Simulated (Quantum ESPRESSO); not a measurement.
## Run report: GaP, geometry relaxation (part 1 of 2)

GaP (2 atoms in the cell), computed with Kohn-Sham DFT of a periodic cell, LDA, PseudoDojo 0.4.1 SR LDA standard, no spin polarisation (Quantum ESPRESSO 7.5).

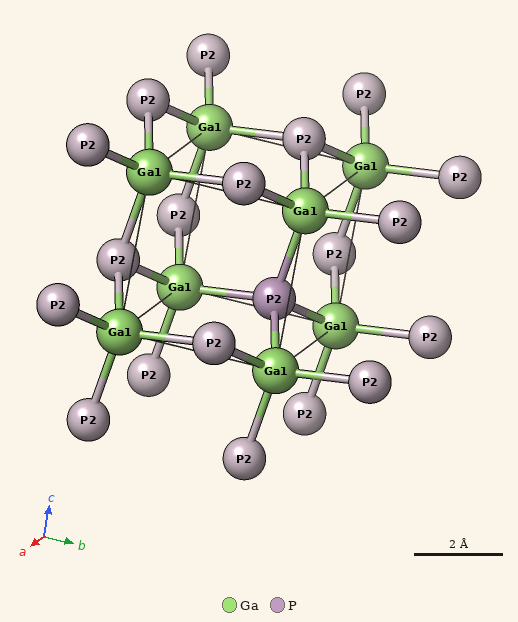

Fig. 1: The starting structure (ball-and-stick view of the reduced cell, seen slightly off an axis; neighbours outside the cell are drawn fainter; atoms are numbered from 1 in the order of the input).

Results in brief:

| quantity | value |
| --- | --- |
| outcome | converged |
| space group (tolerance 0.01 Å) | I-4m2 (119) |
| electrons treated | 18 |
| free energy | −2268.0498 eV |
| Fermi energy | 8.776 eV |
| gap on the k-point mesh | 1.33 eV |
| pressure | 0.92 GPa |
| final volume | 38.70 Å³ |
| largest force (length of the vector) | under 0.001 eV/Å |
| hardware | 1 thread of Intel Xeon @ 2.90GHz (Ice Lake), 128 GiB of memory available, shared host |
| wall time | 48 s |
| peak memory | 0.12 GiB |

Input:
```
&CONTROL
  calculation = 'relax'
  prefix = 'pwscf'
  outdir = './tmp'
  pseudo_dir = './pseudo'
  tprnfor = .true.
  tstress = .true.
  disk_io = 'low'
  nstep = 40
  forc_conv_thr = 0.0001
  etot_conv_thr = 1d-05
/
&SYSTEM
  ibrav = 0
  nat = 2
  ntyp = 2
  ecutwfc = 100
  nbnd = 15
  occupations = 'smearing'
  smearing = 'gaussian'
  degauss = 0.00073499
/
&ELECTRONS
  conv_thr = 4d-10
  electron_maxstep = 120
  mixing_beta = 0.5
/
&IONS
  ion_dynamics = 'bfgs'
/
ATOMIC_SPECIES
Ga    69.7230 Ga.upf
P     30.9738 P.upf
CELL_PARAMETERS angstrom
   0.0000000000    2.6937500000    2.6668125000
   2.6937500000    0.0000000000    2.6668125000
   2.6937500000    2.6937500000    0.0000000000
ATOMIC_POSITIONS crystal
Ga     0.0000000000    0.0000000000    0.0000000000
P      0.2500000000    0.2500000000    0.2500000000
K_POINTS automatic
8 8 8 0 0 0
```

Launch command:
```bash
OMP_NUM_THREADS=1 pw.x -in pw.in > pw.out
```

What the program printed:
```
This program is part of the open-source Quantum ESPRESSO suite
     for quantum simulation of materials; please cite
         "P. Giannozzi et al., J. Phys.:Condens. Matter 21 395502 (2009);
         "P. Giannozzi et al., J. Phys.:Condens. Matter 29 465901 (2017);
         "P. Giannozzi et al., J. Chem. Phys. 152 154105 (2020);
          URL
     in publications or presentations arising from this work. More details at

     Message from routine setup:
     using ibrav=0 with symmetry is DISCOURAGED, use correct ibrav instead

     G-vector sticks info
     --------------------
     sticks:   dense  smooth     PW     G-vecs:    dense   smooth      PW
     Sum        1417    1417    421                35333    35333    5585

     Using Slab Decomposition

     bravais-lattice index     =            0
     lattice parameter (alat)  =       7.1631  a.u.
     unit-cell volume          =     261.1762 (a.u.)^3
     number of atoms/cell      =            2
     number of atomic types    =            2
     number of electrons       =        18.00
     number of Kohn-Sham states=           15
     kinetic-energy cutoff     =     100.0000  Ry
     charge density cutoff     =     400.0000  Ry
     scf convergence threshold =      4.0E-10
     mixing beta               =       0.5000
     number of iterations used =            8  plain     mixing
     energy convergence thresh.=      1.0E-05
     force convergence thresh. =      1.0E-04
     Exchange-correlation= SLA  PW   NOGX NOGC
                           (   1   4   0   0   0   0   0)
     nstep                     =           40

     celldm(1)=   7.163079  celldm(2)=   0.000000  celldm(3)=   0.000000
     celldm(4)=   0.000000  celldm(5)=   0.000000  celldm(6)=   0.000000

     crystal axes: (cart. coord. in units of alat)
               a(1) = (   0.000000   0.710651   0.703545 )
               a(2) = (   0.710651   0.000000   0.703545 )
               a(3) = (   0.710651   0.710651   0.000000 )

     reciprocal axes: (cart. coord. in units 2 pi/alat)
               b(1) = ( -0.703580  0.703580  0.710687 )
               b(2) = (  0.703580 -0.703580  0.710687 )
               b(3) = (  0.703580  0.703580 -0.710687 )

     PseudoPot. # 1 for Ga read from file:
     Ga.upf
     Pseudo is Norm-conserving + core correction, Zval = 13.0
     Generated using ONCVPSP code by D. R. Hamann
     Using radial grid of 1858 points,  6 beta functions with:
                l(1) =   0
                l(2) =   0
                l(3) =   1
                l(4) =   1
                l(5) =   2
                l(6) =   2

     PseudoPot. # 2 for P  read from file:
     P.upf
     Pseudo is Norm-conserving + core correction, Zval =  5.0
     Generated using ONCVPSP code by D. R. Hamann
     Using radial grid of 1298 points,  6 beta functions with:
                l(1) =   0
                l(2) =   0
                l(3) =   1
                l(4) =   1
                l(5) =   2
                l(6) =   2

     atomic species   valence    mass     pseudopotential
     Ga               13.00    69.72300     Ga( 1.00)
     P                 5.00    30.97380     P ( 1.00)

      8 Sym. Ops. (no inversion) found

   Cartesian axes

     site n.     atom                  positions (alat units)
         1        Ga     tau(   1) = (   0.0000000   0.0000000   0.0000000  )
         2        P      tau(   2) = (   0.3553256   0.3553256   0.3517723  )

     number of k points=    59  Gaussian smearing, width (Ry)=  0.0007
                       cart. coord. in units 2pi/alat
        k(    1) = (   0.0000000   0.0000000   0.0000000), wk =   0.0039062
        k(    2) = (   0.0879475   0.0879475  -0.0888359), wk =   0.0312500
        k(    3) = (   0.1758950   0.1758950  -0.1776718), wk =   0.0312500
        k(    4) = (   0.2638425   0.2638425  -0.2665076), wk =   0.0312500
        k(    5) = (  -0.3517901  -0.3517901   0.3553435), wk =   0.0156250
        k(    6) = (   0.1758950   0.0000000   0.0000000), wk =   0.0156250
        k(    7) = (   0.2638425   0.0879475  -0.0888359), wk =   0.0625000
        k(    8) = (   0.3517901   0.1758950  -0.1776718), wk =   0.0625000
        k(    9) = (  -0.2638425  -0.4397376   0.4441794), wk =   0.0625000
        k(   10) = (  -0.1758950  -0.3517901   0.3553435), wk =   0.0625000
        k(   11) = (  -0.0879475  -0.2638425   0.2665076), wk =   0.0625000
        k(   12) = (   0.0000000  -0.1758950   0.1776718), wk =   0.0312500
        k(   13) = (   0.3517901   0.0000000   0.0000000), wk =   0.0156250
        k(   14) = (   0.4397376   0.0879475  -0.0888359), wk =   0.0625000
        k(   15) = (  -0.1758950  -0.5276851   0.5330153), wk =   0.0625000
        k(   16) = (  -0.0879475  -0.4397376   0.4441794), wk =   0.0625000
        k(   17) = (   0.0000000  -0.3517901   0.3553435), wk =   0.0312500
        k(   18) = (   0.5276851  -0.0000000   0.0000000), wk =   0.0156250
        k(   19) = (  -0.0879475  -0.6156326   0.6218511), wk =   0.0625000
        k(   20) = (   0.0000000  -0.5276851   0.5330153), wk =   0.0312500
        k(   21) = (  -0.7035801   0.0000000   0.0000000), wk =   0.0078125
        k(   22) = (   0.0000000   0.0000000   0.1776718), wk =   0.0078125
        k(   23) = (   0.1758950   0.1758950   0.0000000), wk =   0.0156250
        k(   24) = (   0.2638425   0.2638425  -0.0888359), wk =   0.0312500
        k(   25) = (  -0.3517901  -0.3517901   0.5330153), wk =   0.0312500
        k(   26) = (  -0.2638425  -0.2638425   0.4441794), wk =   0.0312500
        k(   27) = (  -0.1758950  -0.1758950   0.3553435), wk =   0.0312500
        k(   28) = (  -0.0879475  -0.0879475   0.2665076), wk =   0.0312500
        k(   29) = (   0.3517901   0.1758950   0.0000000), wk =   0.0312500
        k(   30) = (  -0.2638425  -0.4397376   0.6218511), wk =   0.0625000
        k(   31) = (  -0.1758950  -0.3517901   0.5330153), wk =   0.0625000
        k(   32) = (  -0.0879475  -0.2638425   0.4441794), wk =   0.0625000
        k(   33) = (   0.0000000  -0.1758950   0.3553435), wk =   0.0312500
        k(   34) = (   0.3517901  -0.0000000   0.1776718), wk =   0.0312500
        k(   35) = (  -0.1758950  -0.5276851   0.7106870), wk =   0.0312500
        k(   36) = (  -0.0879475  -0.4397376   0.6218511), wk =   0.0625000
        k(   37) = (   0.0000000  -0.3517901   0.5330153), wk =   0.0312500
        k(   38) = (  -0.2638425   0.6156326  -0.4441794), wk =   0.0625000
        k(   39) = (  -0.1758950   0.7035801  -0.5330153), wk =   0.0312500
        k(   40) = (  -0.7035801   0.1758950  -0.0000000), wk =   0.0156250
        k(   41) = (  -0.1758950   0.5276851  -0.3553435), wk =   0.0312500
        k(   42) = (  -0.0879475   0.6156326  -0.4441794), wk =   0.0625000
        k(   43) = (  -0.7035801   0.0000000   0.1776718), wk =   0.0156250
        k(   44) = (  -0.0000000   0.5276851  -0.3553435), wk =   0.0312500
        k(   45) = (   0.0000000   0.0000000   0.3553435), wk =   0.0078125
        k(   46) = (  -0.3517901  -0.3517901   0.7106870), wk =   0.0156250
        k(   47) = (  -0.2638425  -0.2638425   0.6218511), wk =   0.0312500
        k(   48) = (  -0.1758950  -0.1758950   0.5330153), wk =   0.0312500
        k(   49) = (  -0.0879475  -0.0879475   0.4441794), wk =   0.0312500
        k(   50) = (  -0.1758950  -0.3517901   0.7106870), wk =   0.0312500
        k(   51) = (  -0.0879475  -0.2638425   0.6218511), wk =   0.0625000
        k(   52) = (   0.0000000  -0.1758950   0.5330153), wk =   0.0312500
        k(   53) = (  -0.7035801   0.3517901   0.0000000), wk =   0.0156250
        k(   54) = (  -0.7035801   0.0000000   0.3553435), wk =   0.0078125
        k(   55) = (  -0.0000000  -0.0000000   0.5330153), wk =   0.0078125
        k(   56) = (  -0.1758950  -0.1758950   0.7106870), wk =   0.0156250
        k(   57) = (  -0.0879475  -0.0879475   0.6218511), wk =   0.0312500
        k(   58) = (  -0.7035801   0.5276851   0.0000000), wk =   0.0156250
        k(   59) = (   0.0000000   0.0000000  -0.7106870), wk =   0.0039062

     Dense  grid:    35333 G-vectors     FFT dimensions: (  45,  45,  45)

     Initial potential from superposition of free atoms

     starting charge      17.9978, renormalised to      18.0000
     Starting wfcs are   13 randomized atomic wfcs +    2 random wfcs

     Self-consistent Calculation

     iteration #  1     ecut=   100.00 Ry     beta= 0.50
     Davidson diagonalization with overlap
     ethr =  1.00E-02,  avg # of iterations =  4.5

     Threshold (ethr) on eigenvalues was too large:
     Diagonalizing with lowered threshold

     Davidson diagonalization with overlap
     ethr =  3.98E-04,  avg # of iterations =  2.7

     total energy              =    -166.68838949 Ry
     estimated scf accuracy    <       0.07184602 Ry

     iteration #  2     ecut=   100.00 Ry     beta= 0.50
     Davidson diagonalization with overlap
     ethr =  3.99E-04,  avg # of iterations =  2.0

     total energy              =    -166.69845307 Ry
     estimated scf accuracy    <       0.00631336 Ry

     iteration #  3     ecut=   100.00 Ry     beta= 0.50
     Davidson diagonalization with overlap
     ethr =  3.51E-05,  avg # of iterations =  4.8

     total energy              =    -166.69853848 Ry
     estimated scf accuracy    <       0.00102527 Ry

     iteration #  4     ecut=   100.00 Ry     beta= 0.50
     Davidson diagonalization with overlap
     ethr =  5.70E-06,  avg # of iterations =  3.3

     total energy              =    -166.69858374 Ry
     estimated scf accuracy    <       0.00001401 Ry

     iteration #  5     ecut=   100.00 Ry     beta= 0.50
     Davidson diagonalization with overlap
     ethr =  7.78E-08,  avg # of iterations =  2.5

     total energy              =    -166.69858707 Ry
     estimated scf accuracy    <       0.00000092 Ry

     iteration #  6     ecut=   100.00 Ry     beta= 0.50
     Davidson diagonalization with overlap
     ethr =  5.13E-09,  avg # of iterations =  2.0

     total energy              =    -166.69858728 Ry
     estimated scf accuracy    <       0.00000002 Ry

     iteration #  7     ecut=   100.00 Ry     beta= 0.50
     Davidson diagonalization with overlap
     ethr =  8.75E-11,  avg # of iterations =  3.9

     total energy              =    -166.69858729 Ry
     estimated scf accuracy    <          2.4E-09 Ry

     iteration #  8     ecut=   100.00 Ry     beta= 0.50
     Davidson diagonalization with overlap
     c_bands:  1 eigenvalues not converged
     ethr =  1.35E-11,  avg # of iterations =  3.6

     total energy              =    -166.69858729 Ry
     estimated scf accuracy    <       0.00000001 Ry

     iteration #  9     ecut=   100.00 Ry     beta= 0.50
     Davidson diagonalization with overlap
     ethr =  1.35E-11,  avg # of iterations =  2.0

     End of self-consistent calculation

          k = 0.0000 0.0000 0.0000 (  4429 PWs)   bands (ev):

    -6.8121  -6.8121  -6.8106  -6.6992  -6.6981  -4.9028   7.9427   7.9427
     8.0008   9.9389  11.7325  11.7543  11.7543  16.6595  17.6713

          k = 0.0879 0.0879-0.0888 (  4429 PWs)   bands (ev):

    -6.8275  -6.8067  -6.8058  -6.6991  -6.6983  -4.6882   6.2769   7.6875
     7.7356  10.4833  12.1122  12.1240  12.4170  17.0285  17.1634

          k = 0.1759 0.1759-0.1777 (  4425 PWs)   bands (ev):

    -6.8616  -6.7953  -6.7943  -6.6973  -6.6973  -4.0784   3.9249   7.2149
     7.2806  10.1071  12.6271  12.6576  14.3772  16.8840  16.9267

          k = 0.2638 0.2638-0.2665 (  4412 PWs)   bands (ev):

    -6.8920  -6.7867  -6.7856  -6.6934  -6.6925  -3.2159   1.9242   6.8532
     6.9337   9.7337  12.6327  12.7064  15.9471  17.7775  18.1419

          k =-0.3518-0.3518 0.3553 (  4422 PWs)   bands (ev):

    -6.9037  -6.7841  -6.7829  -6.6908  -6.6895  -2.6705   0.9882   6.7235
     6.8097   9.6011  12.5460  12.6299  16.1087  18.9247  19.6554

          k = 0.1759 0.0000 0.0000 (  4432 PWs)   bands (ev):

    -6.8376  -6.8016  -6.8004  -6.7037  -6.6948  -4.6190   6.3784   7.2475
     7.2896  10.9446  11.4662  12.7111  12.7884  15.9457  17.9648

          k = 0.2638 0.0879-0.0888 (  4424 PWs)   bands (ev):

    -6.8640  -6.7916  -6.7889  -6.7072  -6.6915  -4.1419   4.5706   6.7401
     6.7846  10.8707  11.8813  13.5015  13.6028  15.9663  18.0107

          k = 0.3518 0.1759-0.1777 (  4410 PWs)   bands (ev):

    -6.8902  -6.7843  -6.7789  -6.7050  -6.6885  -3.3464   2.5587   6.1505
     6.4545  10.6834  12.3095  13.6245  14.3329  17.6521  18.7440

          k =-0.2638-0.4397 0.4442 (  4414 PWs)   bands (ev):

    -6.9045  -6.7813  -6.7756  -6.6980  -6.6890  -2.5926   1.2063   5.6897
     6.4530  10.5439  12.3167  13.3187  15.9977  18.0448  19.6736

          k =-0.1759-0.3518 0.3553 (  4414 PWs)   bands (ev):
```
